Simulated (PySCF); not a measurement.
**Single-point calculation, with input and output: P2**

- system: P2 (diphosphorus), SMILES P#P
- method: M06-2X/def2-TZVPP, RKS (PySCF 2.14.0)

The geometry was optimised with PBE0-D4/def2-TZVP.

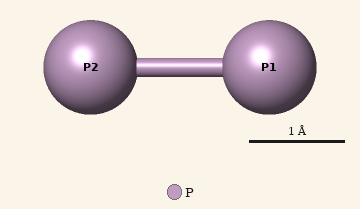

Fig. 1: The structure as given in the input (ball-and-stick view, seen on its broad side; atoms are numbered from 1 in the order of the input). Bond lengths as drawn: P–P 1.88 Å.

## Summary

```csv
quantity,value
outcome,converged
total energy,−682.672245 hartree
basis functions,84
HOMO,−8.99 eV
LUMO,−1.62 eV
dipole moment,0.00 D
hardware,"1 thread of Arm Neoverse N1, 24 GiB of memory available, shared host"
wall time,12 s
peak memory,0.44 GiB
```

## Input file (calc.py)
```python
from pyscf import gto, dft

mol = gto.M(
    atom='geometry.xyz',
    max_memory=1860,
    charge=0,
    verbose=3,
    basis='def2-tzvpp',
)

myscf = dft.RKS(mol, xc='m06-2x')
myscf.grids.level = 5
myscf.conv_tol = 1e-10
myscf.kernel()
if not myscf.converged:
    myscf = myscf.newton().run(myscf.mo_coeff, myscf.mo_occ)

etot = myscf.e_tot
print('E(%s) = %.9f' % ('M06-2X', etot))
```

## File geometry.xyz
```
2
P2
P      0.000000     0.000000     0.005788
P      0.000000     0.000000     1.887612
```

Run as:
```bash
OMP_NUM_THREADS=1 python calc.py
```

## Log
```
converged SCF energy = -682.67224486441
E(M06-2X) = -682.672244864
```

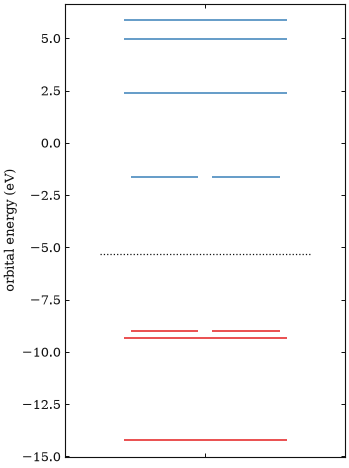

Fig. 2: Orbital energies near the frontier; the dotted line parts filled from empty levels, and levels within 0.02 eV of each other stand side by side. Highest filled −8.99 eV, lowest empty −1.62 eV, 7.37 eV apart.
